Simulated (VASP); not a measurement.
# 1T-PtSe₂ monolayer: electron bands

1T-PtSe₂ monolayer, with a = 3.686 Å in the plane. The plot shows bands calculated in VASP with the r²SCAN functional and spin–orbit coupling (a plane-wave cutoff of 350 eV and 9 × 9 × 1 k-points). Dots are the computed points. Zero is the top of the valence band.

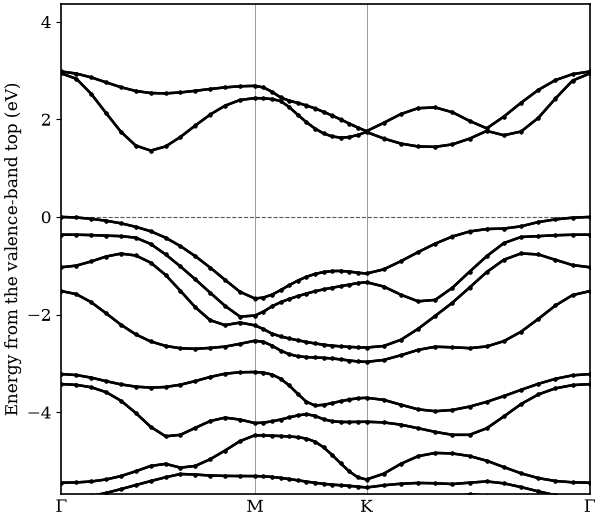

On the lines shown, the highest filled state is at Γ, the lowest empty one between Γ and M (about 46 % of the way from Γ). The gap between them is 1.36 eV and indirect; the smallest vertical gap is 1.65 eV, between Γ and M (about 46 % of the way from Γ). The top valence bands (4 of them) reach down to −3.0 eV.

| point | highest filled (eV) | lowest empty (eV) | difference (eV) |
| --- | --- | --- | --- |
| Γ | 0.00 | 2.94 | 2.94 |
| M | −1.67 | 2.43 | 4.10 |
| K | −1.16 | 1.74 | 2.90 |

The run (VASP, SCF and bands, r2SCAN+rVV10, spin-orbit, PtSe2, 3 atoms, k-mesh 9×9×1, cutoff 350 eV) took 8.3 min on 4 MPI ranks of AMD EPYC 9R45 (Zen 5), shared host.
